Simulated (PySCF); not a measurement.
## Run report: C3H2F3O (charge −1), excited-state calculation

The run: excited-state calculation of C3H2F3O, charge −1, SMILES [O-]CC(F)=C(F)F. Method and program: TDDFT PBE0/6-311G**, vertical, gas phase, core orbitals frozen in the response (PySCF 2.14.0).

Some settings of this run were made unusual or wrong on purpose. The geometry comes from this level: GFN2-xTB.

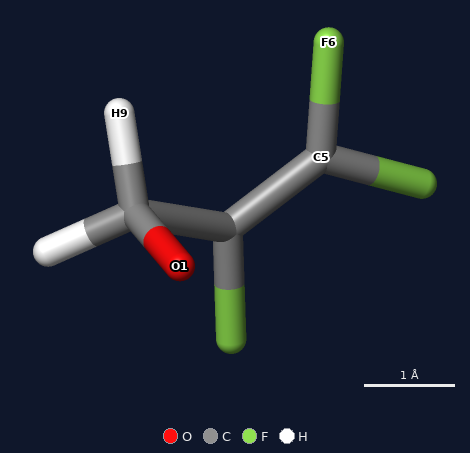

**Figure 1.** The structure (stick view, seen at a tilt; atoms are numbered from 1 in the order of the input).

Input
```
{"job": {"kind": "uv", "xc": "PBE0", "basis": "6-311G**", "nstates": 3, "ntriplets": 2, "tda": false, "grid": 0, "scf": {"max_cycle": 99}}, "charge": -1, "multiplicity": 1}
O     -1.106995     1.580885    -0.458171
C     -1.026040     0.291707    -0.625560
C     -0.060180    -0.235312     0.463678
F     -0.583442    -0.313303     1.719444
C      1.263002    -0.293693     0.372560
F      1.947446    -0.317809    -0.787050
F      2.165278    -0.364681     1.393817
H     -1.989901    -0.285172    -0.491339
H     -0.595607    -0.056628    -1.612559
```

The first line tells a small driver script what to run in PySCF; the rest is the geometry in Å.

Command:
```bash
OMP_NUM_THREADS=1 python <driver script> task.json out
```

The program's output
```
final grid: 8848 points
cycle   1  E = -489.5332835948  dE =  1.131e+00  |g| = 1.226e+00  |ddm| = 2.609e+00
cycle   2  E = -484.0405184399  dE =  5.493e+00  |g| = 3.831e+00  |ddm| = 5.003e+00
cycle   3  E = -489.7065026071  dE = -5.666e+00  |g| = 7.512e-01  |ddm| = 4.850e+00
cycle   4  E = -489.8097990160  dE = -1.033e-01  |g| = 2.466e-01  |ddm| = 8.614e-01
cycle   5  E = -489.8179210088  dE = -8.122e-03  |g| = 1.212e-01  |ddm| = 2.508e-01
cycle   6  E = -489.8205417288  dE = -2.621e-03  |g| = 3.250e-02  |ddm| = 1.536e-01
cycle   7  E = -489.8207267548  dE = -1.850e-04  |g| = 1.010e-02  |ddm| = 3.107e-02
cycle   8  E = -489.8207476779  dE = -2.092e-05  |g| = 3.277e-03  |ddm| = 1.170e-02
cycle   9  E = -489.8207497729  dE = -2.095e-06  |g| = 1.437e-03  |ddm| = 3.295e-03
cycle  10  E = -489.8207501470  dE = -3.742e-07  |g| = 5.028e-04  |ddm| = 1.218e-03
cycle  11  E = -489.8207502094  dE = -6.234e-08  |g| = 9.074e-05  |ddm| = 8.119e-04
cycle  12  E = -489.8207502106  dE = -1.194e-09  |g| = 3.335e-05  |ddm| = 9.141e-05
cycle  13  E = -489.8207502108  dE = -1.853e-10  |g| = 6.050e-06  |ddm| = 2.694e-05
converged SCF energy = -489.8207502108

Static polarisability (au): isotropic 43.764, principal 35.461 39.086 56.745

Singlet excitations
state   eV       nm        f      main configurations
  1   4.0869    303.4   0.00208   H->L 0.99
  2   4.5724    271.2   0.07478   H-1->L 0.93
  3   5.1031    243.0   0.03256   H->L+1 0.65, H->L+2 0.28

Triplet excitations (Tamm-Dancoff, eV): 3.5221 3.9159
```

Outcome

```csv
quantity,value
outcome,converged
total energy,−489.820750 hartree
HOMO,0.32 eV
LUMO,5.87 eV
mean polarisability,43.76 a.u.
lowest singlet excitation,4.09 eV
hardware,"1 CPU thread, shared host"
wall time,7 s
peak memory,0.55 GiB
```

Diagnosis

Some settings of this run were drawn to be unusual or wrong; see grid = 0. It converged; results that depend on the unusual settings are not reference values. The basis has no diffuse functions, and an anion's excited states can lie above the energy that detaches an electron; such roots aren't bound states. The highest filled orbital lies above zero: either the extra electron isn't bound at this level, or the self-interaction error of the functional lifts the level.

Hardware: one thread of Intel Xeon Platinum 8488C. The machine was shared with other jobs.
